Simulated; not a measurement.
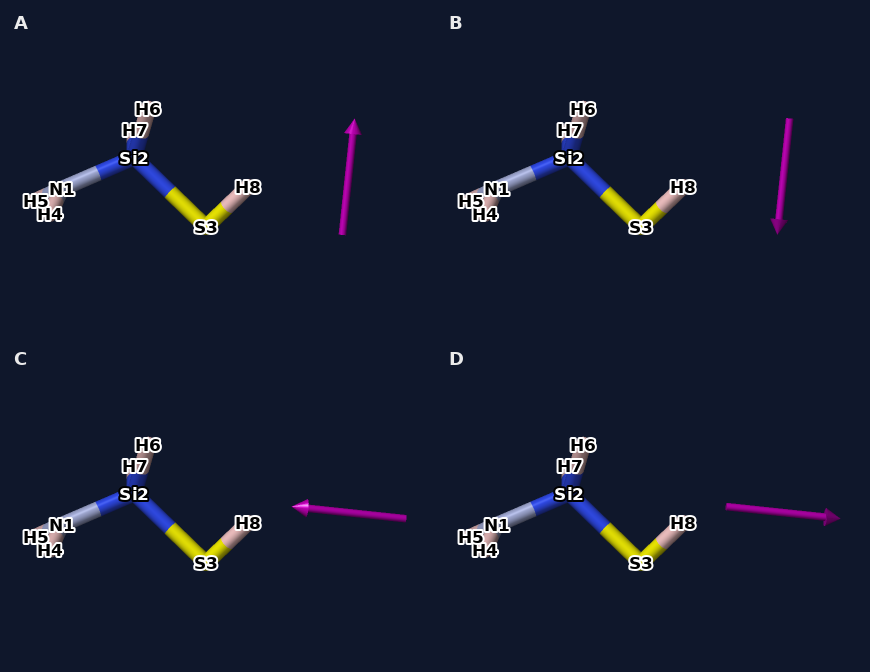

The same molecule four times, each with an arrow. Computed geometry: PBE0-D4/def2-TZVP optimisation. No frequency run is at hand to confirm it as a minimum. Level of theory: RKS PBE0-D4/def2-TZVP.

Question: Which arrow points along the dipole moment, from the negative to the positive end?

Answer: C. The dipole moment is 1.14 D; it points from the side of H8 to the side of H4, H5 (the outermost atoms at the two ends).

Run time: the PBE0-D4/def2-TZVP relaxation behind this (8 atoms in its input) needed 95 s of wall time on 2 threads of Arm Neoverse V1. The host was shared, and the program was a development build.
